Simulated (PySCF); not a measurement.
**C₇H₁₀: a tour of settings**

Aim: see how C₇H₁₀ (`C=C/C=C\C=C/C`) answers to the choice of functional, basis, grid and SCF options.

Programs: PySCF 2.14.0, with density-fitted response routines of our own. Each step states its level of theory. These are calculated values for one molecule, in the gas phase or a continuum, unless marked as measured. Atoms count from 0, in the outputs and in this text.

**1. Starting geometry**

17 atoms, charge 0, multiplicity 1; geometry from: GFN2-xTB.

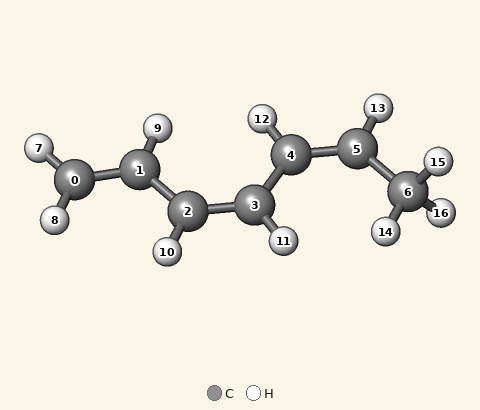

As it starts; carbon grey, hydrogen white, atoms numbered; sticks join atoms by distance.

**2. Shielding tensors: PBE0/pcSseg-1**

What the job is given:

```
{"job": {"kind": "nmr", "xc": "PBE0", "basis": "pcSseg-1"}, "charge": 0, "multiplicity": 1}
C      3.596762    -0.150724    -0.210044
C      2.292312    -0.362872    -0.043481
C      1.323366     0.701704    -0.024987
C     -0.008853     0.586998     0.137041
C     -0.742656    -0.635900     0.325825
C     -2.066280    -0.746541     0.487444
C     -3.078515     0.347582     0.509483
H      4.310840    -0.955894    -0.221220
H      3.993192     0.843054    -0.340762
H      1.933230    -1.374328     0.083782
H      1.737179     1.694568    -0.157084
H     -0.590144     1.499144     0.124657
H     -0.160620    -1.547211     0.338167
H     -2.484394    -1.737122     0.620616
H     -2.634066     1.328268     0.375028
H     -3.614911     0.334838     1.458971
H     -3.813438     0.186467    -0.280068
```

With the program's defaults for keys left out, this is: GIAO PBE0/pcSseg-1 NMR shielding, non-relativistic, gas phase.

The run is started by

```
OMP_NUM_THREADS=1 python probes_run.py task.json out
```

One launch serves the whole session: the jobs run in the order shown.

Log:

```text
coarse grid: 13808 points
cycle   1  E = -272.2459232891  dE =  8.156e-01  |g| = 3.956e-01  |ddm| = 3.774e+00
cycle   2  E = -272.2525025648  dE = -6.579e-03  |g| = 3.794e-01  |ddm| = 7.809e-01
cycle   3  E = -272.2913437488  dE = -3.884e-02  |g| = 3.619e-02  |ddm| = 3.630e-01
cycle   4  E = -272.2913628849  dE = -1.914e-05  |g| = 3.507e-02  |ddm| = 6.097e-02
cycle   5  E = -272.2916769370  dE = -3.141e-04  |g| = 5.687e-03  |ddm| = 3.344e-02
cycle   6  E = -272.2916848199  dE = -7.883e-06  |g| = 1.480e-03  |ddm| = 6.614e-03
final grid: 132176 points
cycle   7  E = -272.3348867350  dE = -3.639e-05  |g| = 7.964e-03  |ddm| = 3.969e-02
cycle   8  E = -272.3348859683  dE =  7.666e-07  |g| = 8.227e-03  |ddm| = 1.385e-02
cycle   9  E = -272.3349035171  dE = -1.755e-05  |g| = 1.061e-03  |ddm| = 7.182e-03
cycle  10  E = -272.3349038120  dE = -2.949e-07  |g| = 2.768e-04  |ddm| = 1.221e-03
cycle  11  E = -272.3349038319  dE = -1.993e-08  |g| = 7.775e-05  |ddm| = 3.093e-04
cycle  12  E = -272.3349038333  dE = -1.404e-09  |g| = 1.622e-05  |ddm| = 6.902e-05
cycle  13  E = -272.3349038334  dE = -5.787e-11  |g| = 4.241e-06  |ddm| = 1.786e-05
converged SCF energy = -272.3349038334

GIAO shielding tensors (ppm)
atom      isotropic    diamagn.    paramagn.     s11        s22        s33       span
  0 C       61.804     251.675    -189.870    -44.127     69.609    159.930    204.057
  1 C       47.275     255.571    -208.296    -71.937     43.734    170.026    241.963
  2 C       49.669     253.438    -203.769    -47.830     53.971    142.866    190.696
  3 C       56.085     256.687    -200.602    -49.327     51.416    166.165    215.492
  4 C       56.554     257.183    -200.629    -53.406     58.848    164.220    217.626
  5 C       49.774     255.317    -205.543    -55.437     45.712    159.047    214.484
  6 C      170.327     248.100     -77.773    150.619    177.484    182.877     32.257
  7 H       26.253      28.243      -1.989     23.831     25.340     29.589      5.759
  8 H       26.206      30.315      -4.109     23.298     25.590     29.731      6.433
  9 H       24.523      33.271      -8.748     21.804     22.317     29.447      7.643
 10 H       25.508      33.631      -8.123     23.548     23.649     29.326      5.778
 11 H       25.114      34.357      -9.244     22.098     22.763     30.479      8.381
 12 H       24.901      34.663      -9.762     21.923     22.949     29.830      7.907
 13 H       25.840      31.709      -5.869     23.203     25.330     28.988      5.785
 14 H       29.336      31.242      -1.907     24.531     30.019     33.457      8.926
 15 H       29.923      27.182       2.741     26.063     27.450     36.256     10.193
 16 H       29.922      27.626       2.297     26.063     27.447     36.257     10.194
```

Run time: 20 s. Hardware: 1 thread of Arm Neoverse V1, shared host; peak memory 0.84 GiB.

Shifts follow as δ = σ(reference) − σ, with reference shieldings (ppm) from runs at the same level and on the same kind of geometry: 1H TMS 31.72, 13C TMS 186.9. The references are single molecules in the gas phase. Atoms listed in one row are averaged.

```csv
atoms,environment,σ (ppm),δ (ppm),δ scaled to CDCl3
C1,alkene CH,47.3,139.7,134.4
C2,alkene CH,49.7,137.3,132.0
C5,alkene CH,49.8,137.2,131.9
C3,alkene CH,56.1,130.8,125.8
C4,alkene CH,56.6,130.4,125.3
C0,terminal =CH2 carbon,61.8,125.1,120.2
C6,allylic methyl carbon,170.3,16.6,14.3
H9,hydrogen on an alkene CH,24.52,7.19,6.89
H12,hydrogen on an alkene CH,24.90,6.82,6.53
H11,hydrogen on an alkene CH,25.11,6.60,6.33
H10,hydrogen on an alkene CH,25.51,6.21,5.96
H13,hydrogen on an alkene CH,25.84,5.88,5.65
H8,hydrogen on a terminal =CH2 carbon,26.21,5.51,5.30
H7,hydrogen on a terminal =CH2 carbon,26.25,5.46,5.26
"H14, H15, H16",hydrogen on an allylic methyl carbon,29.73,1.99,1.98
```

The scaled column applies a straight-line fit of computed shieldings to shifts measured in CDCl3 (root-mean-square error 0.16 ppm for H, 1.9 ppm for C).

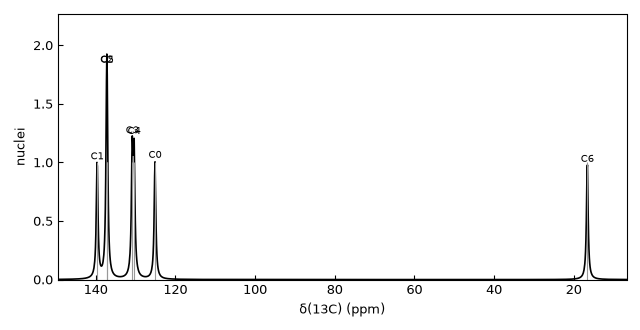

13C lines at the computed shifts, without couplings. Lines are broadened to a width of 0.49 ppm (Lorentzian).

Charges from the same density, by scheme (e):

```csv
atoms,Mulliken,IAO,Hirshfeld,ESP fit
C0,-0.13,-0.31,-0.10,-0.56
C1,-0.19,-0.14,-0.05,0.12
C2,-0.11,-0.15,-0.05,-0.33
C3,-0.13,-0.15,-0.05,0.03
C4,-0.13,-0.17,-0.06,-0.36
C5,-0.21,-0.13,-0.03,0.04
C6,-0.21,-0.43,-0.11,-0.30
```

Mulliken charges:

C0 -0.13; C1 -0.19; C2 -0.11; C3 -0.13; C4 -0.13; C5 -0.21; C6 -0.21; H7 0.11; H8 0.11; H9 0.11; H10 0.09; H11 0.10; H12 0.10; H13 0.10; H14 0.12; H15 0.13; H16 0.13

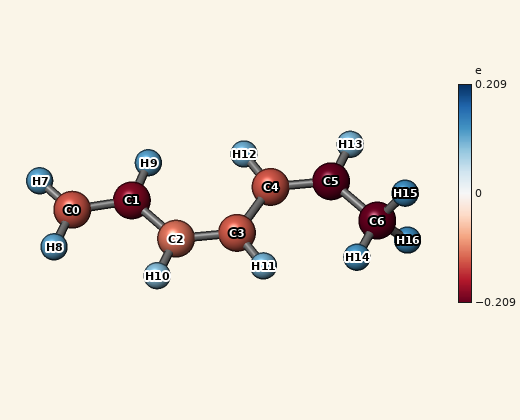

Mulliken charges, as colours on the atoms.

Mayer bond orders: C0–C1 1.89, C1–C2 1.12, C2–C3 1.79, C3–C4 1.12, C4–C5 1.86, C5–C6 1.07.

**3. TDDFT and polarisability: PBE0/def2-SVPD**

Settings changed since step 2:

```diff
@@ -1,2 +1,2 @@
-{"job": {"kind": "nmr", "xc": "PBE0", "basis": "pcSseg-1"}, "charge": 0, "multiplicity": 1}
+{"job": {"kind": "uv", "xc": "PBE0", "basis": "def2-SVPD", "nstates": 6, "ntriplets": 2}, "charge": 0, "multiplicity": 1}
 C      3.596762    -0.150724    -0.210044
```

Level: TDDFT PBE0/def2-SVPD, vertical, gas phase, core orbitals frozen in the response.

Log:

```text
coarse grid: 13808 points
cycle   1  E = -272.1003351581  dE =  7.483e-01  |g| = 3.780e-01  |ddm| = 1.200e+01
cycle   2  E = -272.1054655577  dE = -5.130e-03  |g| = 3.658e-01  |ddm| = 2.273e+00
cycle   3  E = -272.1429800460  dE = -3.751e-02  |g| = 3.849e-02  |ddm| = 1.015e+00
cycle   4  E = -272.1430133125  dE = -3.327e-05  |g| = 3.724e-02  |ddm| = 1.874e-01
cycle   5  E = -272.1433784462  dE = -3.651e-04  |g| = 5.504e-03  |ddm| = 9.942e-02
cycle   6  E = -272.1433860863  dE = -7.640e-06  |g| = 1.378e-03  |ddm| = 2.278e-02
final grid: 132176 points
cycle   7  E = -272.1860490455  dE = -3.981e-05  |g| = 7.525e-03  |ddm| = 2.487e-01
cycle   8  E = -272.1860481126  dE =  9.329e-07  |g| = 7.828e-03  |ddm| = 5.151e-02
cycle   9  E = -272.1860646773  dE = -1.656e-05  |g| = 9.926e-04  |ddm| = 2.244e-02
cycle  10  E = -272.1860649385  dE = -2.612e-07  |g| = 2.783e-04  |ddm| = 3.018e-03
cycle  11  E = -272.1860649595  dE = -2.104e-08  |g| = 7.504e-05  |ddm| = 9.012e-04
cycle  12  E = -272.1860649609  dE = -1.337e-09  |g| = 2.016e-05  |ddm| = 2.576e-04
cycle  13  E = -272.1860649610  dE = -9.470e-11  |g| = 4.748e-06  |ddm| = 7.490e-05
converged SCF energy = -272.1860649610

Static polarisability (au): isotropic 103.764, principal 56.527 74.171 180.593

Singlet excitations
state   eV       nm        f      main configurations
  1   4.6859    264.6   0.94935   H->L 0.97
  2   5.6780    218.4   0.04049   H->L+1 0.62, H-1->L 0.37
  3   6.0295    205.6   0.00041   H->L+2 0.94
  4   6.1040    203.1   0.01059   H->L+3 0.97
  5   6.4082    193.5   0.00620   H->L+4 0.89
  6   6.4535    192.1   0.00260   H-2->L 0.92

Triplet excitations (Tamm-Dancoff, eV): 2.4844 4.0589
```

Wall time 29 s (1 thread of Arm Neoverse V1, shared host); peak memory 0.96 GiB.

The orbitals next to the gap, with their largest atomic shares:

```csv
orbital,eV,atoms
HOMO−3,-9.72,"C2 24 %, C3 22 %, C1 18 %"
HOMO−2,-9.21,"C4 14 %, C3 13 %, C1 10 %"
HOMO−1,-8.14,"C4 21 %, C1 20 %, C0 18 %"
HOMO,-6.07,"C2 18 %, C5 17 %, C3 16 %"
LUMO,-1.26,"C0 18 %, C3 17 %, C2 16 %"
LUMO+1,0.66,"C1 19 %, C4 16 %, C0 14 %"
LUMO+2,0.97,"C6 28 %, C5 11 %, H15 9 %"
```

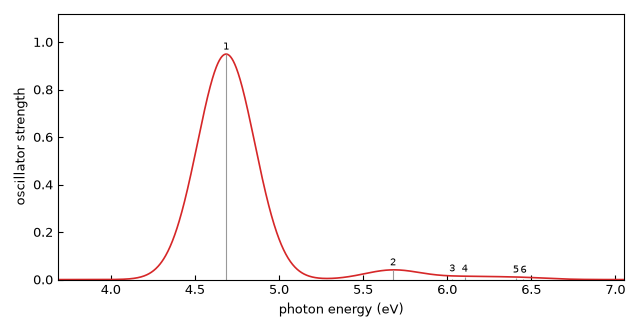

Absorption spectrum from the 6 singlet states computed; above the last one it falls off for lack of states. Lines are broadened to a width of 0.40 eV (Gaussian).

Ground-state properties from the same run:

```csv
property,computed
dipole moment (D),0.69
polarisability (Å³),15.38
HOMO–LUMO gap (eV),4.80
−ε(HOMO) (eV),6.07
```

**4. NMR shieldings: B3LYP/pcSseg-1 in chloroform**

Settings changed since step 3:

```diff
@@ -1,2 +1,2 @@
-{"job": {"kind": "uv", "xc": "PBE0", "basis": "def2-SVPD", "nstates": 6, "ntriplets": 2}, "charge": 0, "multiplicity": 1}
+{"job": {"kind": "nmr", "xc": "B3LYP", "basis": "pcSseg-1", "solvent": "chloroform", "pop": true}, "charge": 0, "multiplicity": 1}
 C      3.596762    -0.150724    -0.210044
```

Method: GIAO B3LYP/pcSseg-1 NMR shielding, non-relativistic, IEF-PCM chloroform.

Log:

```text
coarse grid: 13808 points
cycle   1  E = -272.5770655217  dE =  7.546e-01  |g| = 4.500e-01  |ddm| = 3.814e+00
cycle   2  E = -272.5784429660  dE = -1.377e-03  |g| = 4.541e-01  |ddm| = 8.576e-01
cycle   3  E = -272.6346834097  dE = -5.624e-02  |g| = 2.632e-02  |ddm| = 4.042e-01
cycle   4  E = -272.6347574648  dE = -7.406e-05  |g| = 1.941e-02  |ddm| = 3.612e-02
cycle   5  E = -272.6348369624  dE = -7.950e-05  |g| = 6.976e-03  |ddm| = 1.866e-02
cycle   6  E = -272.6348487388  dE = -1.178e-05  |g| = 1.824e-03  |ddm| = 6.912e-03
cycle   7  E = -272.6348496311  dE = -8.923e-07  |g| = 1.426e-04  |ddm| = 1.694e-03
final grid: 132176 points
cycle   8  E = -272.6934432046  dE = -3.967e-05  |g| = 6.238e-03  |ddm| = 3.953e-02
cycle   9  E = -272.6934424233  dE =  7.813e-07  |g| = 6.495e-03  |ddm| = 1.075e-02
cycle  10  E = -272.6934536389  dE = -1.122e-05  |g| = 4.687e-04  |ddm| = 5.411e-03
cycle  11  E = -272.6934536816  dE = -4.270e-08  |g| = 2.249e-04  |ddm| = 4.944e-04
cycle  12  E = -272.6934536938  dE = -1.216e-08  |g| = 5.452e-05  |ddm| = 1.833e-04
cycle  13  E = -272.6934536945  dE = -6.935e-10  |g| = 1.146e-05  |ddm| = 4.696e-05
converged SCF energy = -272.6934536945

GIAO shielding tensors (ppm)
atom      isotropic    diamagn.    paramagn.     s11        s22        s33       span
  0 C       57.413     250.953    -193.540    -48.451     65.056    155.633    204.084
  1 C       41.273     255.079    -213.806    -78.297     36.780    165.337    243.634
  2 C       44.479     253.205    -208.726    -53.069     48.952    137.554    190.623
  3 C       49.953     256.500    -206.547    -56.179     44.611    161.427    217.607
  4 C       51.848     257.116    -205.268    -57.876     54.268    159.152    217.029
  5 C       41.739     254.730    -212.991    -65.052     36.447    153.823    218.875
  6 C      165.333     247.752     -82.419    144.913    172.440    178.647     33.734
  7 H       26.386      28.233      -1.847     24.031     25.504     29.622      5.591
  8 H       26.315      30.497      -4.182     23.502     25.710     29.732      6.230
  9 H       24.600      33.511      -8.911     21.899     22.437     29.465      7.566
 10 H       25.628      33.824      -8.196     23.716     23.753     29.415      5.699
 11 H       25.164      34.623      -9.459     22.217     22.812     30.464      8.247
 12 H       25.041      34.964      -9.923     22.103     23.144     29.876      7.774
 13 H       25.846      31.648      -5.802     23.362     25.118     29.060      5.698
 14 H       29.380      31.690      -2.310     24.708     30.139     33.293      8.585
 15 H       29.952      27.002       2.950     26.237     27.587     36.033      9.796
 16 H       29.952      27.515       2.437     26.237     27.584     36.034      9.797
```

Run time: 21 s. Hardware: 1 thread of Arm Neoverse V1, shared host; peak memory 0.92 GiB.

This run: δ C1 141.3, C5 140.8, C2 138.1, C3 132.6, H9 7.21, H12 6.77 ppm.

**5. TDDFT and polarisability: WP04/ANO-RCC-VDZP**

Settings changed since step 4:

```diff
@@ -1,2 +1,2 @@
-{"job": {"kind": "nmr", "xc": "B3LYP", "basis": "pcSseg-1", "solvent": "chloroform", "pop": true}, "charge": 0, "multiplicity": 1}
+{"job": {"kind": "uv", "xc": "WP04", "basis": "ANO-RCC-VDZP", "nstates": 3, "ntriplets": 0, "tda": false, "scf": {"aux": "def2-qzvpp-jkfit"}}, "charge": 0, "multiplicity": 1}
 C      3.596762    -0.150724    -0.210044
```

With the program's defaults for keys left out, this is: TDDFT WP04/ANO-RCC-VDZP, vertical, gas phase, core orbitals frozen in the response.

Log:

```text
final grid: 132176 points
cycle   1  E = -279.7145348136  dE =  6.594e-01  |g| = 6.487e-01  |ddm| = 5.806e+00
cycle   2  E = -279.6968463556  dE =  1.769e-02  |g| = 7.016e-01  |ddm| = 1.401e+00
cycle   3  E = -279.8377378818  dE = -1.409e-01  |g| = 7.219e-02  |ddm| = 8.237e-01
cycle   4  E = -279.8382234210  dE = -4.855e-04  |g| = 5.843e-02  |ddm| = 1.293e-01
cycle   5  E = -279.8391342698  dE = -9.108e-04  |g| = 1.034e-02  |ddm| = 6.753e-02
cycle   6  E = -279.8391606994  dE = -2.643e-05  |g| = 3.430e-03  |ddm| = 1.262e-02
cycle   7  E = -279.8391637648  dE = -3.065e-06  |g| = 7.652e-04  |ddm| = 3.964e-03
cycle   8  E = -279.8391638823  dE = -1.175e-07  |g| = 4.592e-04  |ddm| = 1.472e-03
cycle   9  E = -279.8391639415  dE = -5.921e-08  |g| = 1.004e-04  |ddm| = 6.068e-04
cycle  10  E = -279.8391639440  dE = -2.556e-09  |g| = 3.209e-05  |ddm| = 1.281e-04
cycle  11  E = -279.8391639442  dE = -1.884e-10  |g| = 1.927e-05  |ddm| = 4.596e-05
converged SCF energy = -279.8391639442

Static polarisability (au): isotropic 91.534, principal 41.085 64.243 169.274

Singlet excitations
state   eV       nm        f      main configurations
  1   4.6429    267.0   0.89448   H->L 0.96
  2   5.4302    228.3   0.03489   H-1->L 0.52, H->L+1 0.46
  3   6.0028    206.5   0.00007   H->L+2 0.99
```

It took 20 s on 1 thread of Arm Neoverse V1, shared host; peak memory 0.81 GiB.

Key values: HOMO -7.01 eV, LUMO -3.05 eV; lowest singlet 4.64 eV.

[end of part 1 of 2]
